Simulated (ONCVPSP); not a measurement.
# Pseudopotential generation for Os: ONCV, LDA (Perdew-Wang 92)

Aim: build the potential from the settings below, then test how well it stands in for the atom: other configurations, scattering, ghost states and the plane-wave cutoff that it needs.

Program: ONCVPSP 4.0.1. Reference atom: LDA (Perdew-Wang 92), scalar-relativistic, spherical and spin-unpolarised. All values are calculated.

### Step 1. The design

The settings as typed:

- element: osmium (Os, Z = 76)
- type: optimised norm-conserving Vanderbilt (ONCV)
- frozen core: [Kr] 4d10
- valence charge: 30
- reference configuration: 4f14 5s2 5p6 5d5 (charge +3)
- partial waves: 5s: rc 1.45 bohr, ncon 5, nbas 9, qcut 7.7 1/bohr, 2 projectors, debl 2.4 Ha; 5p: rc 1.90 bohr, ncon 4, nbas 8, qcut 8 1/bohr, 2 projectors, debl 2.9 Ha; 5d: rc 1.95 bohr, ncon 4, nbas 9, qcut 8.6 1/bohr, 1 projector; 4f: rc 1.00 bohr, ncon 4, nbas 9, qcut 13.9 1/bohr, 1 projector
- local potential: polynomial inside 0.65 bohr (lpopt 5, dvloc0 -1 Ha)
- core correction: Teter function, fcfact 4.5, rcfact 1.6

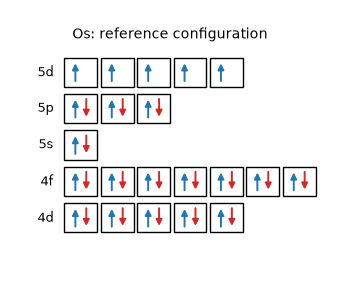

The outer shells as boxes. The arrows follow Hund's rule for the drawing; the calculation itself is spin-unpolarised.

### Step 2. Generation

Os.dat

```
# ATOM AND REFERENCE CONFIGURATION
# atsym  z   nc   nv     iexc    psfile
  Os 76.00    9    4  -001012      upf
#
#   n    l    f
    1    0    2.00
    2    0    2.00
    2    1    6.00
    3    0    2.00
    3    1    6.00
    3    2   10.00
    4    0    2.00
    4    1    6.00
    4    2   10.00
    4    3   14.00
    5    0    2.00
    5    1    6.00
    5    2    5.00
#
# PSEUDOPOTENTIAL AND OPTIMIZATION
# lmax
    3
#
#   l,   rc,      ep,       ncon, nbas, qcut
    0    1.45    0.00    5    9    7.70
    1    1.90    0.00    4    8    8.00
    2    1.95    0.00    4    9    8.60
    3    1.00    0.00    4    9   13.90
#
# LOCAL POTENTIAL
# lloc, lpopt,  rc(5),   dvloc0
    4    5    0.65   -1.00
#
# VANDERBILT-KLEINMAN-BYLANDER PROJECTORs
# l, nproj, debl
    0    2    2.40
    1    2    2.90
    2    1    0.50
    3    1    1.40
#
# MODEL CORE CHARGE
# icmod, fcfact, rcfact
    3    4.50    1.60
#
# LOG DERIVATIVE ANALYSIS
# epsh1, epsh2, depsh
   -6.00    5.00    0.04
#
# OUTPUT GRID
# rlmax, drl
    6.00    0.01
#
# TEST CONFIGURATIONS
# ncnf
    4
# nvcnf
#   n    l    f
    5
    4    3   14.00
    5    0    2.00
    5    1    6.00
    5    2    6.00
    6    0    2.00
#
    5
    4    3   14.00
    5    0    2.00
    5    1    6.00
    5    2    6.00
    6    0    1.00
#
    4
    4    3   14.00
    5    0    2.00
    5    1    6.00
    5    2    6.00
#
    5
    4    3   13.00
    5    0    2.00
    5    1    6.00
    5    2    7.00
    6    0    2.00
#
```

The run is started by

```console
oncvpsp.x < Os.dat > Os.out
```

The output, Os.out (without the consistency checks and plot data):

```text
ONCVPSP  (Optimized Norm-Conservinng Vanderbilt PSeudopotential)
scalar-relativistic version 4.0.1

#   n    l    f        energy (Ha)
    1    0    2.00    -2.7139757E+03
    2    0    2.00    -4.7365346E+02
    2    1    6.00    -4.1271413E+02
    3    0    2.00    -1.1108503E+02
    3    1    6.00    -9.3195956E+01
    3    2   10.00    -7.3185111E+01
    4    0    2.00    -2.4317586E+01
    4    1    6.00    -1.8448225E+01
    4    2   10.00    -1.1162705E+01
    4    3   14.00    -3.0609784E+00
    5    0    2.00    -4.5059272E+00
    5    1    6.00    -2.9980457E+00
    5    2    5.00    -1.2972328E+00

Reference configufation results
  iterations    23
  all-electron total energy (Ha)   -1.72419480D+04

Begin loop to  construct optimized pseudo wave functions
and semi-local pseudopoentials for all angular momenta

WARNING wellstate: negative energy specified for n= 6 l=  0
WARNING scattering state with energy  0.25000000
WARNING will be used for the first projector

   Wellstate for l =  0  n =  8
     eigenvalue =   0.2500
     asymptotic potential =   0.7500
     half-point radius =  5.1760

Calculating optimized projector #   1

 for l=   0

    Fraction of norm inside rc  0.906899
    Optimizing pswf for qcut=   7.70 a_B^-1,  ecut=  29.63 Ha
    Residual kinetic energy error=  3.64D-04 Ha

    Energy error per electron        Cutoff
         Ha          eV             Ha
         0.01000     0.27211       22.11
         0.00100     0.02721       27.10
         0.00010     0.00272       68.65
         0.00001     0.00027      109.82

Calculating optimized projector #   2

 for l=   0

    Fraction of norm inside rc  0.023291
    Optimizing pswf for qcut=   7.70 a_B^-1,  ecut=  29.63 Ha
    Residual kinetic energy error=  8.89D-05 Ha

    Energy error per electron        Cutoff
         Ha          eV             Ha
         0.01000     0.27211       16.79
         0.00100     0.02721       23.88
         0.00010     0.00272       29.63
         0.00001     0.00027       69.04

WARNING wellstate: moderately localized bound state found for n= 6 l=  1
WARNING scattering state with energy  0.05000000
WARNING will be used for the first projector

   Wellstate for l =  1  n =  7
     eigenvalue =   0.0500
     asymptotic potential =   0.5500
     half-point radius =  3.5335

Calculating optimized projector #   1

 for l=   1

    Fraction of norm inside rc  0.952709
    Optimizing pswf for qcut=   8.00 a_B^-1,  ecut=  31.97 Ha
    Residual kinetic energy error=  3.32D-08 Ha

    Energy error per electron        Cutoff
         Ha          eV             Ha
         0.01000     0.27211       10.28
         0.00100     0.02721       12.86
         0.00010     0.00272       15.11
         0.00001     0.00027       23.53

Calculating optimized projector #   2

 for l=   1

    Fraction of norm inside rc  0.061492
    Optimizing pswf for qcut=   8.00 a_B^-1,  ecut=  31.97 Ha
    Residual kinetic energy error=  2.76D-07 Ha

    Energy error per electron        Cutoff
         Ha          eV             Ha
         0.01000     0.27211        8.16
         0.00100     0.02721       11.14
         0.00010     0.00272       20.44
         0.00001     0.00027       25.94

Calculating optimized projector #   1

 for l=   2

    Fraction of norm inside rc  0.751582
    Optimizing pswf for qcut=   8.59 a_B^-1,  ecut=  36.93 Ha
    Residual kinetic energy error=  2.72D-09 Ha

    Energy error per electron        Cutoff
         Ha          eV             Ha
         0.01000     0.27211       13.87
         0.00100     0.02721       18.46
         0.00010     0.00272       22.61
         0.00001     0.00027       26.38

Calculating optimized projector #   1

 for l=   3

    Fraction of norm inside rc  0.933844
    Optimizing pswf for qcut=  13.91 a_B^-1,  ecut=  96.78 Ha
    Residual kinetic energy error=  7.76D-03 Ha

    Energy error per electron        Cutoff
         Ha          eV             Ha
         0.01000     0.27211       95.28
         0.00100     0.02721      313.68
         0.00010     0.00272      376.07
         0.00001     0.00027      602.12

Construct Vanderbilt / Kleinmman-Bylander projectors

B matrix Hermiticity error, ll=   0
   1   2    5.0773E-04

  Orthonormal projector coefficients  3.3452E+01  2.7994E+00

B matrix Hermiticity error, ll=   1
   1   2   -3.1284E-04

  Orthonormal projector coefficients  2.2832E+01  1.3703E+00

Model core correction analysis
  based on d2Exc/dn_idn_j

d2excae - all-electron derivatives

   -2.670276D-02   -1.130623D-02   -8.182360D-03   -3.784112D-03
   -1.130614D-02   -2.636504D-02   -2.353649D-02   -1.401606D-02
   -8.182303D-03   -2.353651D-02   -2.355361D-02   -1.745130D-02
   -3.784090D-03   -1.401604D-02   -1.745117D-02   -2.122693D-02

d2excps - pseudofunction derivatives with no core correction

   -4.713763D-02   -1.836703D-02   -1.415221D-02   -4.852945D-03
   -1.836707D-02   -2.761901D-02   -2.422762D-02   -1.519930D-02
   -1.415228D-02   -2.422770D-02   -2.308863D-02   -1.766401D-02
   -4.852949D-03   -1.519932D-02   -1.766387D-02   -2.171555D-02

rms 2nd derivative error    6.107032E-03

rmatch, rhocmatch    0.5350  131.8427

Teter function model core charge with specified parameters

d2excps - pseudofunction derivatives with core correction

   -2.682319D-02   -1.224353D-02   -9.522096D-03   -3.688509D-03
   -1.224348D-02   -2.284205D-02   -2.067945D-02   -1.385427D-02
   -9.522068D-03   -2.067946D-02   -2.043536D-02   -1.664909D-02
   -3.688488D-03   -1.385422D-02   -1.664892D-02   -2.128011D-02

rms 2nd derivative error    1.680448E-03

Pseudoatom total energy -427.053139

Diagnostic tests using Vanderbilt-Kleinman-Bylander pseudopotentials
  1 or more projectors used as specified by nproj input data

   l    rcore       rmatch      e in        delta e   norm test  slope test

   0   1.4527897   1.4968995  -4.5059272   0.0000018   1.0002372   1.0002377
   0   1.4527897   1.4968995   0.2500000   0.0000898   1.0004543   1.0004543

   1   1.9015681   1.9593038  -2.9980457   0.0000035   1.0002193   1.0002189
   1   1.9015681   1.9593038   0.0500000   0.0000301   1.0001924   1.0001924

   2   1.9593038   2.0187925  -1.2972328  -0.0000029   0.9999979   1.0000104

   3   1.0026006   1.0330417  -3.0609784  -0.0000224   0.9999802   1.0000179

 Testing for bound ghosts
   n   l    E NL Schr. Eq   E Basis Diag.   E Cutoff

       0                      -27.595505    166.00  WARNING - GHOST(-)
   1   0       -4.505925       -4.505923    166.00

       1                       -6.433599     84.32  WARNING - GHOST(-)
   2   1       -2.998042       -2.998032     84.32

   3   2       -1.297236       -1.297146     89.85

   4   3       -3.061001       -3.060749    387.91

 Testing for highly-localized positive-energy ghosts
       l    <radius>/rc     E Basis Diag.   E Cutoff

       2        0.805286        0.167579     89.85  WARNING - GHOST(+)

Test configuration 0

   n   l     f        eae           eps        diff
   1   0  2.0000-2713.97572430
   2   0  2.0000 -473.65345775
   2   1  6.0000 -412.71413070
   3   0  2.0000 -111.08503463
   3   1  6.0000  -93.19595587
   3   2 10.0000  -73.18511141
   4   0  2.0000  -24.31758603
   4   1  6.0000  -18.44822490
   4   2 10.0000  -11.16270542
   4   3 14.0000   -3.06097838   -3.06100081   -2.24D-05
   5   0  2.0000   -4.50592723   -4.50592546    1.77D-06
   5   1  6.0000   -2.99804571   -2.99804225    3.46D-06
   5   2  5.0000   -1.29723281   -1.29723568   -2.87D-06

    Total energies and differences
      AE_ref= -1.72419480D+04  AE_tst= -1.72419480D+04  dif=  0.00D+00
      PS_ref= -4.27053139D+02  PS_tst= -4.27053139D+02  dif= -4.55D-13
      PSP excitation error=  4.55D-13

Test configuration 1

   n   l     f        eae           eps        diff
   1   0  2.0000-2712.82878198
   2   0  2.0000 -472.50988726
   2   1  6.0000 -411.57039579
   3   0  2.0000 -109.94364875
   3   1  6.0000  -92.05456126
   3   2 10.0000  -72.04357728
   4   0  2.0000  -23.17690974
   4   1  6.0000  -17.30762397
   4   2 10.0000  -10.02232734
   4   3 14.0000   -1.92181420   -1.92565727   -3.84D-03
   5   0  2.0000   -3.37497359   -3.37685257   -1.88D-03
   5   1  6.0000   -1.87622392   -1.87736382   -1.14D-03
   5   2  6.0000   -0.23746054   -0.23799233   -5.32D-04
   6   0  2.0000   -0.23442202   -0.23442986   -7.84D-06

    Total energies and differences
      AE_ref= -1.72419480D+04  AE_tst= -1.72440166D+04  dif= -2.07D+00
      PS_ref= -4.27053139D+02  PS_tst= -4.29122762D+02  dif= -2.07D+00
      PSP excitation error=  1.07D-03

Test configuration 2

   n   l     f        eae           eps        diff
   1   0  2.0000-2713.12850269
   2   0  2.0000 -472.80742472
   2   1  6.0000 -411.86800208
   3   0  2.0000 -110.24155957
   3   1  6.0000  -92.35247278
   3   2 10.0000  -72.34130624
   4   0  2.0000  -23.47499715
   4   1  6.0000  -17.60569428
   4   2 10.0000  -10.32031533
   4   3 14.0000   -2.21979924   -2.22493977   -5.14D-03
   5   0  2.0000   -3.67327434   -3.67538650   -2.11D-03
   5   1  6.0000   -2.17515328   -2.17645054   -1.30D-03
   5   2  6.0000   -0.52925839   -0.52982833   -5.70D-04
   6   0  1.0000   -0.49491513   -0.49503759   -1.22D-04

    Total energies and differences
      AE_ref= -1.72419480D+04  AE_tst= -1.72436544D+04  dif= -1.71D+00
      PS_ref= -4.27053139D+02  PS_tst= -4.28760383D+02  dif= -1.71D+00
      PSP excitation error=  8.84D-04

Test configuration 3

   n   l     f        eae           eps        diff
   1   0  2.0000-2713.46823949
   2   0  2.0000 -473.14418471
   2   1  6.0000 -412.20486468
   3   0  2.0000 -110.57849465
   3   1  6.0000  -92.68940984
   3   2 10.0000  -72.67804517
   4   0  2.0000  -23.81202933
   4   1  6.0000  -17.94269412
   4   2 10.0000  -10.65718904
   4   3 14.0000   -2.55653348   -2.56290873   -6.38D-03
   5   0  2.0000   -4.00949116   -4.01170398   -2.21D-03
   5   1  6.0000   -2.51123760   -2.51261188   -1.37D-03
   5   2  6.0000   -0.85362412   -0.85415313   -5.29D-04

    Total energies and differences
      AE_ref= -1.72419480D+04  AE_tst= -1.72430195D+04  dif= -1.07D+00
      PS_ref= -4.27053139D+02  PS_tst= -4.28125114D+02  dif= -1.07D+00
      PSP excitation error=  4.91D-04

Test configuration 4

   n   l     f        eae           eps        diff
   1   0  2.0000-2713.22190904
   2   0  2.0000 -472.93868102
   2   1  6.0000 -411.99394487
   3   0  2.0000 -110.43368845
   3   1  6.0000  -92.54342630
   3   2 10.0000  -72.52680707
   4   0  2.0000  -23.60691433
   4   1  6.0000  -17.72184908
   4   2 10.0000  -10.41913307
   4   3 13.0000   -2.29170270   -2.23953589    5.22D-02
   5   0  2.0000   -3.52198485   -3.51848676    3.50D-03
   5   1  6.0000   -1.98213808   -1.98736306   -5.22D-03
   5   2  7.0000   -0.27506637   -0.27080475    4.26D-03
   6   0  2.0000   -0.23722614   -0.23811731   -8.91D-04

    Total energies and differences
      AE_ref= -1.72419480D+04  AE_tst= -1.72421652D+04  dif= -2.17D-01
      PS_ref= -4.27053139D+02  PS_tst= -4.27292246D+02  dif= -2.39D-01
      PSP excitation error=  2.20D-02
```

Wall time 5.3 s (1 thread of AMD EPYC 9R45, shared host).

The projector energies used in the s channel were -4.506, 0.250 Ha; the program set a typed value aside. The projector energies used in the p channel were -2.998, 0.050 Ha; the program set a typed value aside.

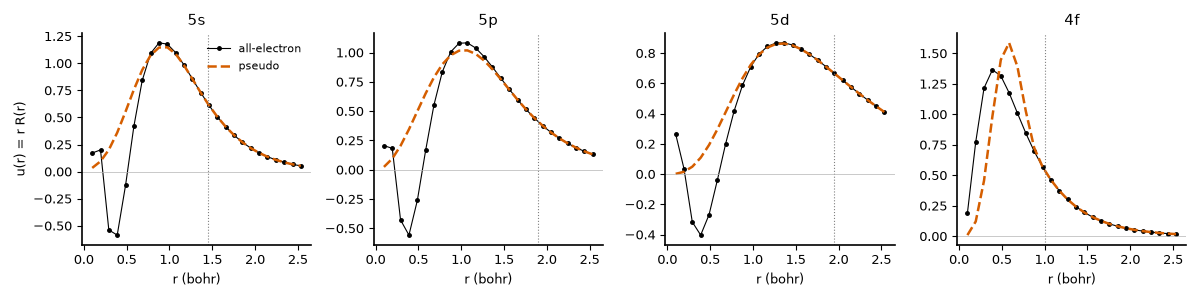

Bound waves of the atom and their pseudo partners (5s, 5p, 5d, 4f), with the matching radii dotted. The curves join 26 sampled radii, too few to resolve the innermost nodes.

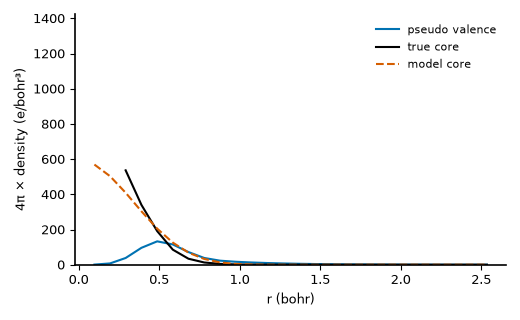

Valence density, true core and model core. The true core is left out near the nucleus, where the program caps it.

### Step 3. The configuration tests of the same run

Excitation and ionisation energies from 4f14 5s2 5p6 5d5, with the error of the potential.

| valence configuration | charge | ΔE all-electron (eV) | error AE − PS (meV) |
| --- | --- | --- | --- |
| 4f14 5s2 5p6 5d6 6s2 | 0 | -56.288 | +29 |
| 4f14 5s2 5p6 5d6 6s1 | +1 | -46.432 | +24 |
| 4f14 5s2 5p6 5d6 | +2 | -29.157 | +13 |
| 4f13 5s2 5p6 5d7 6s2 | 0 | -5.908 | +599 |

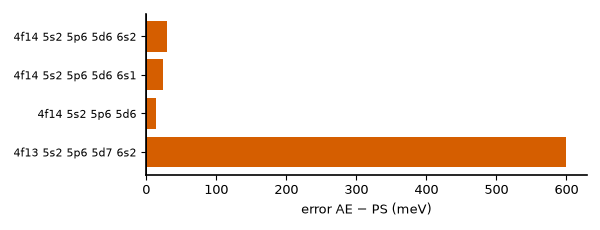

Error of the potential in each test configuration.

### Step 4. Logarithmic derivatives

Taken from the files of the generation run. The phase is arctan(r·R′/R) of the radial function R, unwrapped, with energies in Ha. A pole is an energy at which the radial function vanishes at the test radius. The pseudo phase is shifted by a multiple of π to meet the all-electron one at the reference energy. Levels narrower than the energy grid can be missing from the poles. The last column is the largest difference on the grid between −0.5 and +0.5 Ha.

```tsv
channel	radius (bohr)	reference (Ha)	poles AE	poles PS	window around the reference with phases within 0.05 rad (Ha)	largest difference near zero (rad)
s	1.47	-4.51	-3.56	-3.56	the whole range	0.000
p	1.92	-3.00	-2.69, 4.15	-2.69, 4.11	the whole range	0.000
d	1.98	-1.30	-0.53	-0.57, 0.41	below -0.2	2.949
f	1.01	-3.06	-2.29	-2.26	-4.0 to -0.4	0.088
```

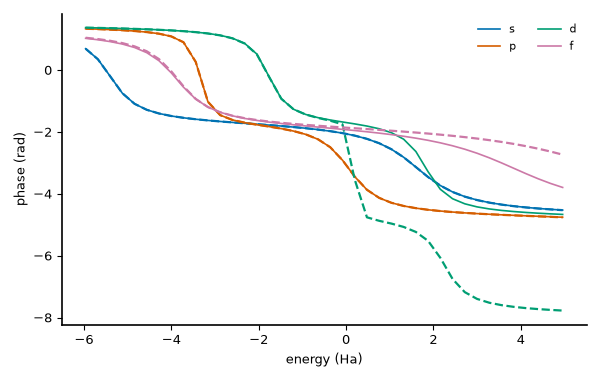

Phases by channel: all-electron solid, pseudo dashed.

### Step 5. Convergence and ghost test

Read off the output, the cutoffs (Ha) at which the residual kinetic energy of the hardest occupied pseudo-wave falls to 1 and 0.1 mHa per electron: 314 Ha and 376 Ha.

The program's own ghost test: GHOST(-) flagged for s at -750.9 eV, p at -175.1 eV; GHOST(+) flagged for d at 4.6 eV.

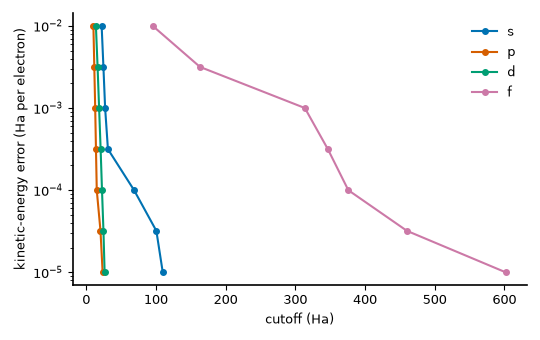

Convergence profile of the first projector's wave in each channel.

### Step 6. What came out

| quantity | value |
| --- | --- |
| cutoffs for 1 and 0.1 mHa per electron, occupied waves | 314 Ha and 376 Ha |
| bound ghosts | s at -750.91 eV, p at -175.07 eV |
| GHOST(+) flags | d at 5 eV |
| largest test error (AE − PS) | +599 meV, for 4f13 5s2 5p6 5d7 6s2 |
| largest phase difference near zero energy, channels read | 2.949 rad |
| rms error of d²Exc/dn², without and with the model core | 6.11 and 1.68 mHa |
| projector energies reset by the program | s: -4.506, 0.250 Ha; p: -2.998, 0.050 Ha |

**Reading.** A bound ghost (s, p) makes it unfit for use: electrons can fall into a state that the atom doesn't have. The worst unpolarised test, 4f13 5s2 5p6 5d7 6s2, is off by 599 meV on 5.9 eV; by total energies transferability rates as poor. By its cutoff, 314 Ha for the looser tolerance, it is very hard. At the looser tolerance the 4f wave is the slowest; 5s needs 27 Ha. Of the channels read, d scatters worst near zero energy, by up to 2.95 rad. A step near π is an extra or missing state, not a misfit of shape. The pseudo curves have a pole with no partner nearby in the atom's: d at 0.41 Ha. At positive energy that is a spurious or a displaced resonance. The program also flags highly localised states, GHOST(+) (d).
